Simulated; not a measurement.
## Electronic structure of FH5OSi2 (SMILES O[SiH2][SiH2]F) in real space

```xyz
9

O    -0.3263    1.5748   -1.0878
Si    0.6900    0.6029   -0.1753
Si   -0.6718   -1.1780    0.5221
F     0.2614   -2.1765    1.4248
H     0.0439    2.3771   -1.4748
H     1.8519    0.0983   -0.9727
H     1.2523    1.3295    1.0064
H    -1.8071   -0.7147    1.3696
H    -1.2057   -1.9595   -0.6293
```

These are results of RKS B3LYP-D4/def2-SVP, not measurements.

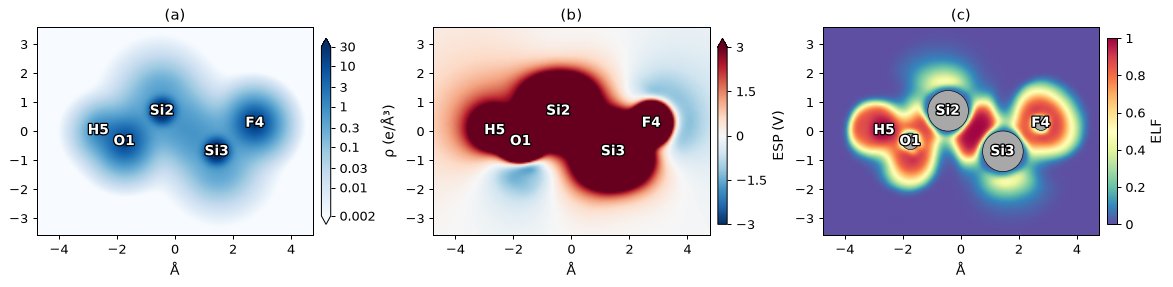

Figure 1. (a) electron density; (b) molecular electrostatic potential; (c) electron localisation function on the plane of atoms O1, Si2 and Si3. Grey discs cover the atomic cores in the ELF map.

### What do the fields say about this system?

- The section cuts through O, Si, F and H sites.
- Si–F (1.64 Å): the density is about 0.97 e/Å³ at the midpoint; the ELF peaks at about 0.85 in the valence shell of F, 0.6 Å from its nucleus, and is about 0.50 at the midpoint.
- Si–O (1.68 Å): ρ is about 1 e/Å³ halfway; the ELF peaks at about 0.85 between the atoms: a polar covalent bond.
- Si–Si (2.35 Å): ρ at the midpoint is about 0.68 e/Å³; the ELF peaks at about 1 between the atoms, as expected for a covalent bond.
- O–H (0.96 Å): ρ at the midpoint is about 3.6 e/Å³; the ELF climbs to about 1 towards the hydrogen, as it does in any bond to H: a covalent bond by its length.
- The ELF also peaks beside O1 and F4, away from the bonds: lone-pair regions.
- In this plane, outside the dense part of the molecule, the potential is most negative (−1.5 V) near O1.

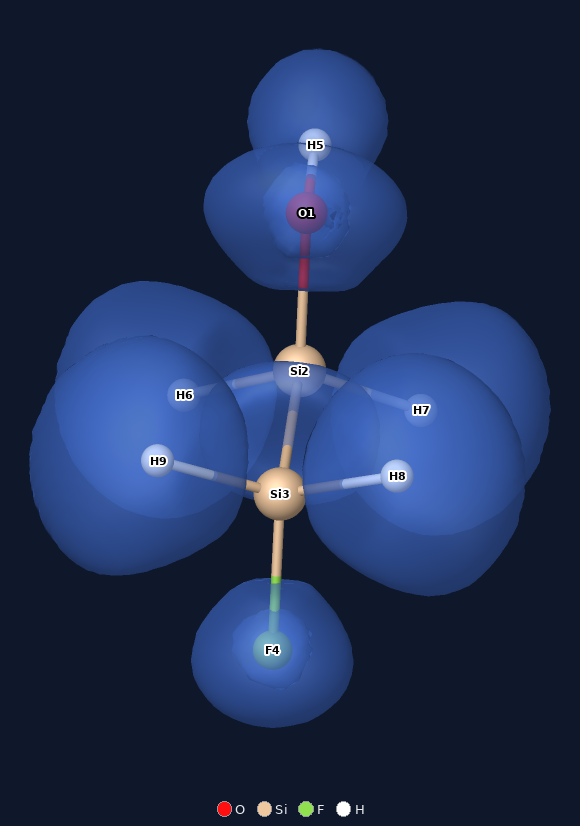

Figure 2. Isosurface of the ELF at 0.75 (blue), seen at an oblique angle. Only the valence region is drawn (cores and ρ < 0.01 e/Å³ removed).

### Identify the bonds, lone pairs and shells in this picture.

At this value the surface marks out one region between bonded Si–Si atoms (shared pairs), four regions around hydrogen nuclei, one region wrapped around F (its lone pairs, merged into a ring or cap) and one joined region spread over several atoms (H, O), in which their bonds and any lone pairs are merged.

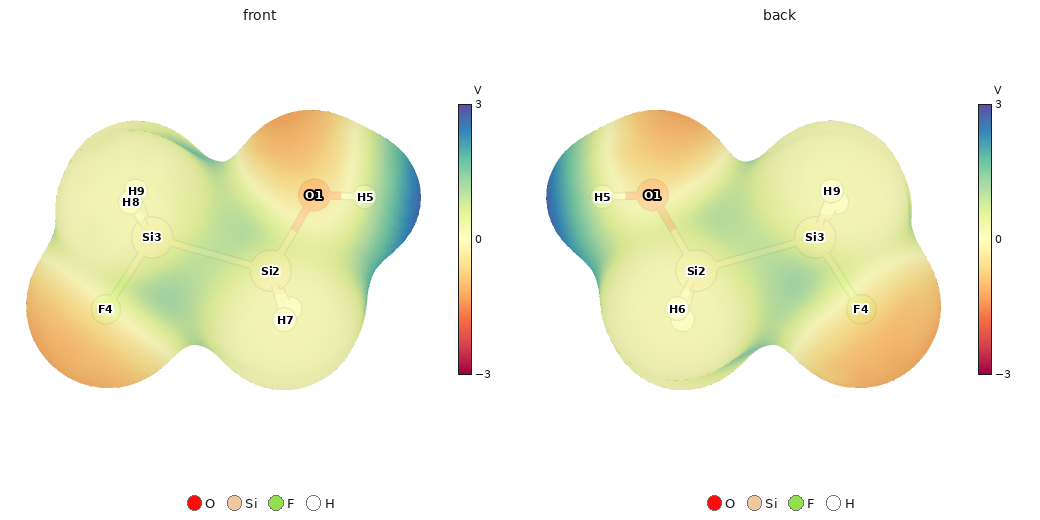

Figure 3. The molecular electrostatic potential painted on the density surface at 0.002 e/bohr³, seen from the front and from behind; red is negative and blue positive.

### Describe the electrostatic potential map.

The most negative region (about −1.2 V) lies over O1 and F4, the most positive (about +2.6 V) over H5.

Cost: the B3LYP-D4/def2-SVP relaxation behind this (9 atoms in its input) took 29 s of wall time on one thread of Intel Xeon Platinum 8488C (Sapphire Rapids), with a peak memory of 0.19 GiB. The command was `dft run input.yaml --threads 1 --pin off --max-ram 2048MiB --backend cpu --events-out ev --progress --plain --runs-dir out`. The host was shared, so the time is rough. The program was a development build.
